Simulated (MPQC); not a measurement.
**[S2]− at 6 levels**

Wanted: a comparison of 6 runs (UHF/STO-3G, UHF/3-21G, UHF/6-31G**, UHF/def2-SVP, UPBE0/def2-SVP, USVWN5/pcseg-2) of [S2]−. 

Program for the calculation: MPQC 2.3.1.

2 further runs of the same task are left out: 1 that didn't finish, 1 set aside as unsound or not needed.

**1. Starting point**

[S2]− has 2 atoms, charge -1, and is taken as a doublet. The shape is that of a GFN2-xTB optimisation.

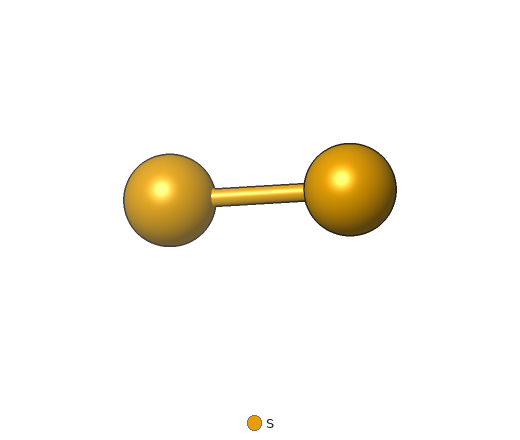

The structure, seen from a chosen angle (sulfur amber).

**2. Energy and forces at UHF/STO-3G (run 1)**

Contents of run.in:

```
% emacs should use -*- KeyVal -*- mode
molecule<Molecule>: (
  symmetry = c1
  unit = bohr
  { atoms geometry } = {
    S  [ 1.28227366 -1.08925704 -0.81258223 ]
    S  [ -1.28227366 1.08925704 0.81258223 ]
  }
)
basis<GaussianBasisSet>: (
  name = "STO-3G"
  molecule = $:molecule
  basisdir = "."
  puream = yes
)
mpqc: (
  checkpoint = no
  savestate = no
  restart = no
  do_energy = yes
  do_gradient = yes
  optimize = no
  mole<UHF>: (
    molecule = $:molecule
    basis = $:basis
    total_charge = -1
    multiplicity = 2
    memory = 1000000000
    print_evals = yes
    print_npa = yes
    maxiter = 120
    value_accuracy = 1e-08
    guess_wavefunction<UHF>: (
      molecule = $:molecule
      total_charge = -1
      multiplicity = 2
      memory = 1000000000
      value_accuracy = 1e-3
      basis<GaussianBasisSet>: (
        name = "MINI (Huzinaga)"
        molecule = $:molecule
      )
    )
  )
)
```

The basis set STO-3G is read from a file made from the Basis Set Exchange's data (not shown).

Command:

```bash
$ mpqc run.in > run.out
```

What it wrote:

```text
MPQC: Massively Parallel Quantum Chemistry
[...]
      USCF::init: total charge = -1
[...]
      iter     1 energy = -790.9279217423 delta = 6.47747e-01
[...]
  <S^2>      = 0.750727
  total scf energy = -786.1417281994
[...]
Value of the MolecularEnergy: -786.1417281994
  Gradient of the MolecularEnergy:
      1   -0.0018870574
      2    0.0016030046
      3    0.0011958362
      4    0.0018870574
      5   -0.0016030046
      6   -0.0011958362
  Function Parameters:
    value_accuracy    = 4.835042e-09 (1.000000e-08) (computed)
    gradient_accuracy = 4.835042e-07 (1.000000e-06) (computed)
    hessian_accuracy  = 0.000000e+00 (1.000000e-04)
[...]
      symmetry = c1
[...]
      nbasis = 18
[...]
    nalpha = 17
    nbeta = 16
[...]
```

Wall time 0.14 s (1 thread of Intel Xeon at 2.60GHz (Ice Lake), shared host).

**3. Energy and forces at UHF/3-21G (run 2)**

Contents of run.in:

```
molecule<Molecule>: (
    symmetry = c1
    unit = bohr
    { atoms geometry } = {
        S  [ 1.28227366    -1.08925704    -0.81258223 ]
        S  [ -1.28227366     1.08925704     0.81258223 ]
    }
)
basis<GaussianBasisSet>: (
    name = "3-21G"
    molecule = $:molecule
    basisdir = "."
    puream = yes
)
mpqc: (
    checkpoint = no
    savestate = no
    restart = no
    do_energy = yes
    do_gradient = yes
    optimize = no
    mole<UHF>: (
        molecule = $:molecule
        basis = $:basis
        total_charge = -1
        multiplicity = 2
        memory = 1000000000
        print_evals = yes
        print_npa = yes
        maxiter = 120
        value_accuracy = 1e-08
        guess_wavefunction<UHF>: (
            molecule = $:molecule
            total_charge = -1
            multiplicity = 2
            memory = 1000000000
            value_accuracy = 1e-3
            basis<GaussianBasisSet>: (
                name = "STO-2G"
                molecule = $:molecule
            )
        )
    )
)
```

The basis set 3-21G is read from a file made from the Basis Set Exchange's data (not shown).

Command:

```bash
$ mpqc -o run.out run.in
```

What it wrote:

```text
MPQC: Massively Parallel Quantum Chemistry
[...]
      USCF::init: total charge = -1
[...]
      iter     1 energy = -764.4923818103 delta = 6.55603e-01
[...]
  <S^2>      = 0.755929
  total scf energy = -791.1452820536
[...]
Value of the MolecularEnergy: -791.1452820536
  Gradient of the MolecularEnergy:
      1   -0.0603793781
      2    0.0512906603
      3    0.0382626667
      4    0.0603793781
      5   -0.0512906603
      6   -0.0382626667
  Function Parameters:
    value_accuracy    = 5.602027e-09 (1.000000e-08) (computed)
    gradient_accuracy = 5.602027e-07 (1.000000e-06) (computed)
    hessian_accuracy  = 0.000000e+00 (1.000000e-04)
[...]
      symmetry = c1
[...]
      nbasis = 26
[...]
    nalpha = 17
    nbeta = 16
[...]
```

Run time: 0.18 s. Hardware: 1 thread of Intel Xeon at 2.60GHz (Ice Lake), shared host.

Runs 3 to 5 aren't shown in full; the table further down has their settings and results.

**4. Energy and forces at USVWN5/pcseg-2 (run 6)**

Contents of input.in:

```
% emacs should use -*- KeyVal -*- mode
molecule<Molecule>: (
    symmetry = c1
    unit = angstrom
    { atoms geometry } = {
        S  [ 0.678550 -0.576410 -0.430000 ]
        S  [ -0.678550 0.576410 0.430000 ]
    }
)
basis<GaussianBasisSet>: (
    name = "pcseg-2"
    molecule = $:molecule
    basisdir = "."
    puream = yes
)
mpqc: (
    checkpoint = no
    savestate = no
    restart = no
    do_energy = yes
    do_gradient = yes
    optimize = no
    mole<UKS>: (
        molecule = $:molecule
        basis = $:basis
        total_charge = -1
        multiplicity = 2
        memory = 1000000000
        print_evals = yes
        print_npa = yes
        maxiter = 120
        value_accuracy = 1e-08
        functional<StdDenFunctional>: ( name = "SVWN5" )
        integrator<RadialAngularIntegrator>: ( grid = xfine )
        guess_wavefunction<UHF>: (
            molecule = $:molecule
            total_charge = -1
            multiplicity = 2
            memory = 1000000000
            value_accuracy = 1e-3
            basis<GaussianBasisSet>: (
                name = "STO-3G"
                molecule = $:molecule
            )
        )
    )
)
```

The basis set pcseg-2 is read from a file made from the Basis Set Exchange's data (not shown).

Command:

```bash
$ mpqc input.in > input.out
```

What it wrote:

```text
MPQC: Massively Parallel Quantum Chemistry
[...]
      USCF::init: total charge = -1
[...]
      iter     1 energy = -785.8248709310 delta = 6.58867e-01
[...]
  Integrated electron density error = 0.000015990494
  iter     1 energy = -792.8220185044 delta = 1.54301e-01
  Integrated electron density error = 0.000326974590
  iter     2 energy = -793.6592582521 delta = 4.19980e-02
[...]
  Integrated electron density error = -0.000000020039
  iter    19 energy = -793.7434866496 delta = 9.37081e-08
  Integrated electron density error = -0.000000020038
  iter    20 energy = -793.7434866496 delta = 2.82418e-08
  Integrated electron density error = -0.000000020038
  iter    21 energy = -793.7434866518 delta = 1.27914e-08
[...]
  <S^2>      = 0.751000
  total scf energy = -793.7434866518
[...]
  Integrated electron density error = -0.000000021245
  Total Gradient:
[...]
Value of the MolecularEnergy: -793.7434866518
  Gradient of the MolecularEnergy:
      1   -0.0104823144
      2    0.0089037540
      3    0.0066420429
      4    0.0104823144
      5   -0.0089037540
      6   -0.0066420429
  Unrestricted Kohn-Sham (UKS) Parameters:
    Function Parameters:
      value_accuracy    = 5.105798e-09 (1.000000e-08) (computed)
      gradient_accuracy = 5.105798e-07 (1.000000e-06) (computed)
      hessian_accuracy  = 0.000000e+00 (1.000000e-04)
[...]
        symmetry = c1
[...]
        nbasis = 68
[...]
      nalpha = 17
      nbeta = 16
[...]
```

Wall time 17 s (1 thread of Intel Xeon at 2.60GHz (Ice Lake), shared host); peak memory 0.49 GiB.

**5. All runs side by side**

```
run                              level   starting guess  integration grid  energy (Eh)   ⟨S²⟩  largest force (eV/Å)  wall time
  1                         UHF/STO-3G  MINI (Huzinaga)                 –  -786.141728  0.751                 0.141     0.14 s
  2                          UHF/3-21G           STO-2G                 –  -791.145282  0.756                 4.524     0.18 s
  3  UHF/6-31G** (spherical functions)           STO-3G                 –  -795.043052  0.763                 0.601     0.83 s
  4                       UHF/def2-SVP           STO-3G                 –  -794.815080  0.762                 0.632     0.49 s
  5                     UPBE0/def2-SVP           STO-3G             xfine  -795.874497  0.752                 0.998       13 s
  6                     USVWN5/pcseg-2           STO-3G             xfine  -793.743487  0.751                 0.785       17 s
```

**6. What came out**

| quantity | value |
| --- | --- |
| run 6: total energy | -793.74349 Eh |
| run 6: ⟨S²⟩ | 0.751 |
| run 6: largest force on an atom | 0.785 eV/Å |

In words: Totals of different functionals can't be ranked against each other. In run 1 the basis is minimal, so the values are rough. All runs together took 32 s, the longest 17 s.
